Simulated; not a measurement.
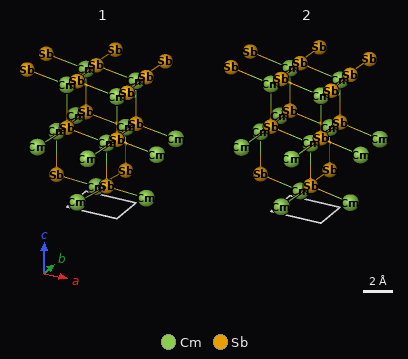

Two geometries of a slab of composition CmSb (cut from the F-43m phase), drawn at one scale. One is the start of a relaxation, the other its converged end. Style: ball-and-stick. Shown: the cell of the calculation, outlined in the plane, without the vacuum, slightly off an axis.

Level of theory: DFT PBE+U, scalar-relativistic, plane waves, PAW. Settings: plane-wave cutoff 420 eV; k-point mesh 6 × 6 × 1; occupations gaussian; smearing width 0.05 eV; U Cm 4.0 eV; collinear spin; dipole correction; atoms relaxed in a fixed cell; force threshold 0.02 eV/Å; at most 60 steps.

Which geometry has the lower energy?

Structure 1 is the relaxed one. The slab is the (1 1 1) face of CmSb. The atom that moves furthest relative to the structure's centre is a Cm atom (0.32 Å along the normal (+c)). By element the largest moves are Cm 0.32 Å, Sb 0.16 Å. The lattice vectors keep their values. Some distances before and after: Cm–Sb 3.078 → 2.978 Å, Cm–Sb 3.078 → 3.134 Å, Cm–Sb 3.078 → 3.040 Å. Among the angles between lasting bonds that change: Cm–Sb–Cm 109.5° → 103.0°, Sb–Cm–Sb 109.5° → 115.1°, Cm–Sb–Cm 109.5° → 115.1°. Over 4 geometry steps the energy falls by 80.3 meV per cell of the calculation. The largest force component goes from 0.59 to 0.011 eV/Å. The run may lie on a higher electronic state than the lowest, so the end point isn't shown to be the ground-state structure.

Cost: the PBE+U relaxation behind this (6 atoms in its input) took 63 s of wall time on 4 threads of Intel Xeon 6975P-C (Granite Rapids), with a peak memory of 1.5 GiB. Launch command: `dft run input.yaml --threads 4 --pin off --max-ram 10240MiB --backend cpu --events-out ev --progress --plain --runs-dir out`. The host was shared with other jobs. The program was a development build.
